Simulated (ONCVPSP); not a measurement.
# Pseudopotential generation, with input and output: Tc

System: technetium (Tc, Z = 43), core [Kr], reference valence 4d5 5s1 5p1, valence charge 7.
Method: ONCV potential, PBE, scalar-relativistic, made with ONCVPSP 4.0.1.

**The input**
```
# ATOM AND REFERENCE CONFIGURATION
# atsym  z   nc   nv     iexc    psfile
  Tc 43.00    8    3        4      upf
#
#   n    l    f
    1    0    2.00
    2    0    2.00
    2    1    6.00
    3    0    2.00
    3    1    6.00
    3    2   10.00
    4    0    2.00
    4    1    6.00
    4    2    5.00
    5    0    1.00
    5    1    1.00
#
# PSEUDOPOTENTIAL AND OPTIMIZATION
# lmax
    2
#
#   l,   rc,      ep,       ncon, nbas, qcut
    0    2.50    0.00    3    6    3.00
    1    2.90    0.00    3    7    3.00
    2    1.35    0.00    4    7    6.10
#
# LOCAL POTENTIAL
# lloc, lpopt,  rc(5),   dvloc0
    4    4    1.20    0.00
#
# VANDERBILT-KLEINMAN-BYLANDER PROJECTORs
# l, nproj, debl
    0    2    3.00
    1    3    1.30
    2    2    2.90
#
# MODEL CORE CHARGE
# icmod, fcfact, rcfact
    1    0.40    0.00
#
# LOG DERIVATIVE ANALYSIS
# epsh1, epsh2, depsh
   -2.00    5.00    0.02
#
# OUTPUT GRID
# rlmax, drl
    6.00    0.01
#
# TEST CONFIGURATIONS
# ncnf
    4
# nvcnf
#   n    l    f
    3
    4    2    5.00
    5    0    2.00
    5    1    0.00
#
    3
    4    2    5.00
    5    0    1.00
    5    1    0.00
#
    3
    4    2    5.00
    5    0    0.00
    5    1    0.00
#
    3
    4    2    4.00
    5    0    2.00
    5    1    0.00
#
```

Hardware: 1 CPU thread, shared host.

Launched with:
```bash
oncvpsp.x < Tc.dat > Tc.out
```

**Output (extracts)**
```
ONCVPSP  (Optimized Norm-Conservinng Vanderbilt PSeudopotential)
scalar-relativistic version 4.0.1

#   n    l    f        energy (Ha)
    1    0    2.00    -7.6696634E+02
    2    0    2.00    -1.0946964E+02
    2    1    6.00    -9.7977781E+01
    3    0    2.00    -1.9112787E+01
    3    1    6.00    -1.5340269E+01
    3    2   10.00    -9.2361601E+00
    4    0    2.00    -2.7507420E+00
    4    1    6.00    -1.7205446E+00
    4    2    5.00    -2.9538390E-01
    5    0    1.00    -2.1910374E-01
    5    1    1.00    -7.7083007E-02

Reference configufation results
  iterations    27
  all-electron total energy (Ha)   -4.28545427D+03

Begin loop to  construct optimized pseudo wave functions
and semi-local pseudopoentials for all angular momenta

   Wellstate for l =  0  n =  8
     eigenvalue =   2.7809
     asymptotic potential =   3.2809
     half-point radius =  4.9693

Calculating optimized projector #   1

 for l=   0

    Fraction of norm inside rc  0.285421
    Optimizing pswf for qcut=   3.01 a_B^-1,  ecut=   4.52 Ha
    Residual kinetic energy error=  5.30D-05 Ha
 ERROR pspot:  first pseudo wave function has node,          program will stop
 ERROR pspot: try changing psp parameters for this l
```

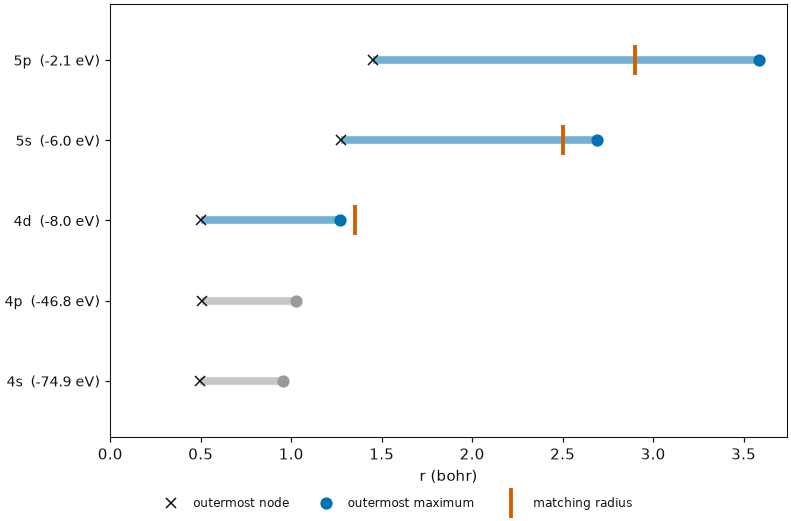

**Figure 1.** Outer shells of the all-electron reference atom: each bar runs from the outermost node (or the nucleus) to the outermost maximum of u(r); the tick is the radius chosen for the pseudo-wave. Shells without a tick have no pseudo-wave of their own. Levels, nodes and maxima are from ld1.x, scalar-relativistic.

- Radii against the shells: 4d: 1.35 bohr, outside the maximum; 5s: 2.50 bohr, between node and maximum; 5p: 2.90 bohr, between node and maximum.

**What the run reported**

- outcome: ended with an error

**What went wrong**

The generator stopped with the message “ERROR pspot: first pseudo wave function has node, program will stop”. In words: the optimised pseudo-wave of the first projector has a node, so the radial equation cannot be inverted for a potential. It was at work on the s channel when it stopped.

Timing: the ONCVPSP run behind this lasted 0.35 s of wall time on one thread (processor not recorded).
